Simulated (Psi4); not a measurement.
# UMP2/6-311+G(d,p) run of [C3H6]+ (SMILES [CH2][CH+]C)

What is the vertical electron affinity of [C3H6]+ at UMP2/6-311+G**? 

The results are computed with Psi4 1.11.

1 further run of the same task is left out (set aside as unsound or not needed).

## (1) Starting point

[C3H6]+ has 9 atoms, charge +1, and is taken as a doublet. SMILES: `[CH2][CH+]C`. The coordinates come from a GFN2-xTB relaxation. This is one conformer, not always the lowest.

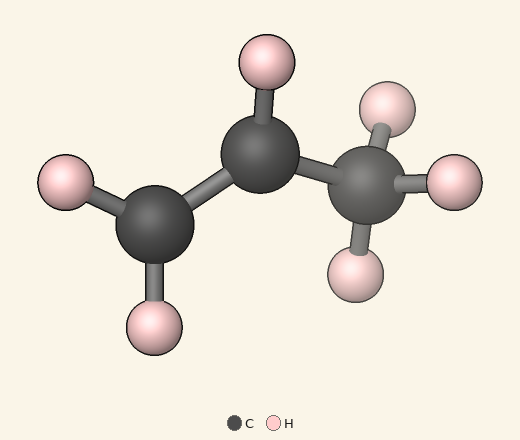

The structure, seen from a chosen angle (carbon dark grey, hydrogen pink).

## (2) A single-point energy at UMP2/6-311+G(d,p)

The input, job.inp:

```
memory 1.6 GB

molecule molecule1 {
  1 2
  C     -0.706350     0.799890    -0.918920
  C      0.220110     0.442510     0.000920
  C      0.372440    -0.844750     0.648730
  H     -1.680010     0.323700    -0.983740
  H     -0.538830     1.605560    -1.625670
  H      0.947930     1.202530     0.301600
  H      1.394910    -1.241020     0.545910
  H     -0.329720    -1.595730     0.292530
  H      0.319500    -0.692680     1.738640
  symmetry c1
  no_reorient
  no_com
}

set basis 6-311+G**
set reference uhf
set puream true
set e_convergence 1e-09
set d_convergence 1e-08
set scf_type pk
set num_frozen_docc 3
set mp2_type conv
set maxiter 200

energy('mp2')
print_variables()
```

Run with:

```console
$ psi4 -i job.inp -o job.out -n 1
```

job.out, shortened:

```text
[...]
  Running in c1 symmetry.
[...]
  Nuclear repulsion =   70.909503339435489
[...]
  Multiplicity = 2
[...]
  Nalpha       = 12
  Nbeta        = 11
[...]
    Number of basis functions: 102
[...]
   @UHF iter   1:  -116.69652022674283   -3.55291e-01   3.18430e-03 DIIS/ADIIS
[...]
   @UHF iter  16:  -116.79662831444318   -1.14255e-11   8.19515e-09 DIIS
[...]
   @S^2 Observed:                7.593795029E-01
[...]
    Orbital Energies [Eh]
    ---------------------
    Alpha Occupied:
       1A    -11.564510     2A    -11.540199     3A    -11.448377
       4A     -1.383498     5A     -1.210698     6A     -1.038379
       7A     -0.926646     8A     -0.870425     9A     -0.812583
      10A     -0.782308    11A     -0.757340    12A     -0.668085
    Alpha Virtual:
      13A     -0.151663    14A     -0.088563    15A     -0.062552
      16A     -0.055258    17A     -0.046648    18A     -0.027602
      19A     -0.018882    20A     -0.007806    21A     -0.003368
      22A      0.004450    23A      0.026858    24A      0.034583
      25A      0.054108    26A      0.091177    27A      0.099731
[...]
  @UHF Final Energy:  -116.79662831444318
   => Energetics <=
    Nuclear Repulsion Energy =             70.9095033394354886
    One-Electron Energy =                -290.2721309390055353
    Two-Electron Energy =                 102.5659992851268498
    Total Energy =                       -116.7966283144431827
  UHF NO Occupations:
  HONO-2 :   10  A 1.9987603
  HONO-1 :   11  A 1.9977713
[...]
 Multipole Moments:
 ------------------------------------------------------------------------------------
     Multipole            Electronic (a.u.)      Nuclear  (a.u.)        Total (a.u.)
 ------------------------------------------------------------------------------------
 L = 1.  Multiply by 2.5417464519 to convert [e a0] to [Debye]
 Dipole X            :          0.9284461           -1.0752920           -0.1468459
 Dipole Y            :         -3.0985117            3.7572669            0.6587552
 Dipole Z            :          2.1536695           -2.5442328           -0.3905632
 Magnitude           :                                                    0.7797831
[...]
	SCS-MP2 Total Energy (a.u.)        :  -117.18934408232055
	SOS-MP2 Total Energy (a.u.)        :  -117.16081838392874
	SCSN-MP2 Total Energy (a.u.)       :  -116.94724400195193
[...]
	SOS-PI-MP2 Total Energy (a.u.)     :  -117.22151672884301
[...]
	MP2 Total Energy (a.u.)            :  -117.18569713418991
[...]
```

Wall time 7.2 s (1 thread of Intel Xeon 6975P-C (Granite Rapids), shared host); peak memory 0.62 GiB.

## (3) Singlet neutral C3H6 at the same level

The input, job.json:

```json
{
 "schema_name": "qcschema_input",
 "schema_version": 1,
 "molecule": {
  "schema_name": "qcschema_molecule",
  "schema_version": 2,
  "symbols": ["C", "C", "C", "H", "H", "H", "H", "H", "H"],
  "geometry": [-1.33480805, 1.51157303, -1.73650713, 0.41594762, 0.83622271, 0.00173855, 0.7038096, -1.59634614, 1.22592203, -3.17475879, 0.61170435, -1.85899918, -1.01824113, 3.03406868, -3.07207107, 1.79132809, 2.27245236, 0.5699414, 2.63599787, -2.34518792, 1.03162039, -0.6230805, -3.01549267, 0.55280158, 0.6037675, -1.30897549, 3.28555343],
  "molecular_charge": 0,
  "molecular_multiplicity": 1,
  "fix_symmetry": "c1",
  "fix_com": true,
  "fix_orientation": true
 },
 "driver": "energy",
 "model": {
  "method": "mp2",
  "basis": "6-311+G**"
 },
 "keywords": {
  "puream": true,
  "e_convergence": 1e-09,
  "d_convergence": 1e-08,
  "scf_type": "pk",
  "num_frozen_docc": 3,
  "mp2_type": "conv"
 }
}
```

Run with:

```console
$ psi4 --qcschema job.json -n 1 --memory 1600MB
```

stdout, shortened:

```text
[...]
  Running in c1 symmetry.
[...]
  Nuclear repulsion =   70.909503323575549
[...]
  Multiplicity = 1
[...]
  Nalpha       = 12
  Nbeta        = 12
[...]
    Number of basis functions: 102
[...]
   @RHF iter   1:  -116.95319469663164   -6.11965e-01   4.45956e-03 DIIS/ADIIS
[...]
   @RHF iter  12:  -117.08482038937589   -3.39639e-12   2.38024e-09 DIIS
[...]
    Orbital Energies [Eh]
    ---------------------
    Doubly Occupied:
       1A    -11.239662     2A    -11.223117     3A    -11.221855
       4A     -1.070439     5A     -0.936339     6A     -0.758248
       7A     -0.641428     8A     -0.592920     9A     -0.558811
      10A     -0.531426    11A     -0.502097    12A     -0.337188
[...]
  @RHF Final Energy:  -117.08482038937589
   => Energetics <=
    Nuclear Repulsion Energy =             70.9095033235755494
    One-Electron Energy =                -296.7615908493698953
    Two-Electron Energy =                 108.7672671364184396
    Total Energy =                       -117.0848203893758921
[...]
 Multipole Moments:
 ------------------------------------------------------------------------------------
     Multipole            Electronic (a.u.)      Nuclear  (a.u.)        Total (a.u.)
 ------------------------------------------------------------------------------------
 L = 1.  Multiply by 2.5417464519 to convert [e a0] to [Debye]
 Dipole X            :          1.1959988           -1.0752919            0.1207069
 Dipole Y            :         -3.8683306            3.7572669           -0.1110637
 Dipole Z            :          2.6936969           -2.5442327            0.1494642
 Magnitude           :                                                    0.2219118
[...]
	SCS-MP2 Total Energy (a.u.)        :  -117.53132115673397
	SOS-MP2 Total Energy (a.u.)        :  -117.49791388030390
	SCSN-MP2 Total Energy (a.u.)       :  -117.26121080892673
[...]
	SOS-PI-MP2 Total Energy (a.u.)     :  -117.56676279545857
[...]
	MP2 Total Energy (a.u.)            :  -117.52928679443949
[...]
```

The result, in JSON:

```text
{
 "driver": "energy",
 "model": {
  "method": "mp2",
  "basis": "6-311+G**"
 },
 "success": true,
 "return_result": -117.52928679443949,
 "properties": {
  "calcinfo_nbasis": 102,
  "calcinfo_nmo": 102,
  "calcinfo_nalpha": 12,
  "calcinfo_nbeta": 12,
  "calcinfo_natom": 9,
  "nuclear_repulsion_energy": 70.90950332357555,
  "return_energy": -117.52928679443949,
  "scf_one_electron_energy": -296.7615908493699,
  "scf_two_electron_energy": 108.76726713641844,
  "scf_dipole_moment": [0.12070686675396392, -0.111063698453294, 0.14946419286492052],
  "scf_total_energy": -117.08482038937589,
  "scf_iterations": 12,
  "mp2_same_spin_correlation_energy": -0.10022182929024813,
  "mp2_opposite_spin_correlation_energy": -0.34424457577334283,
  "mp2_singles_energy": 0.0,
  "mp2_doubles_energy": -0.444466405063591,
  "mp2_correlation_energy": -0.4444664050635936,
  "mp2_total_energy": -117.52928679443949
 }
}
```

Wall time 5.4 s (1 thread of Intel Xeon 6975P-C (Granite Rapids), shared host); peak memory 0.62 GiB.

## (4) Results

At UMP2/6-311+G**, 3 core orbitals frozen:

```
                                                                   quantity          value
                                              doublet [C3H6]+: total energy  -117.18570 Eh
doublet [C3H6]+: HOMO energy (Hartree–Fock orbitals) (highest over α and β)      -18.18 eV
 doublet [C3H6]+: LUMO energy (Hartree–Fock orbitals) (lowest over α and β)       -6.68 eV
               doublet [C3H6]+: correlation energy (3 core orbitals frozen)     -389.1 mEh
                         doublet [C3H6]+: ⟨S²⟩ of the reference determinant          0.759
                                         singlet neutral C3H6: total energy  -117.52929 Eh
                  singlet neutral C3H6: HOMO energy (Hartree–Fock orbitals)       -9.18 eV
                  singlet neutral C3H6: LUMO energy (Hartree–Fock orbitals)        1.97 eV
                singlet neutral C3H6: HOMO–LUMO gap (Hartree–Fock orbitals)       11.15 eV
          singlet neutral C3H6: correlation energy (3 core orbitals frozen)     -444.5 mEh
                        vertical electron affinity (to the singlet neutral)       9.350 eV
```

In words: At fixed nuclei the extra electron is bound by 9.35 eV (216 kcal/mol).
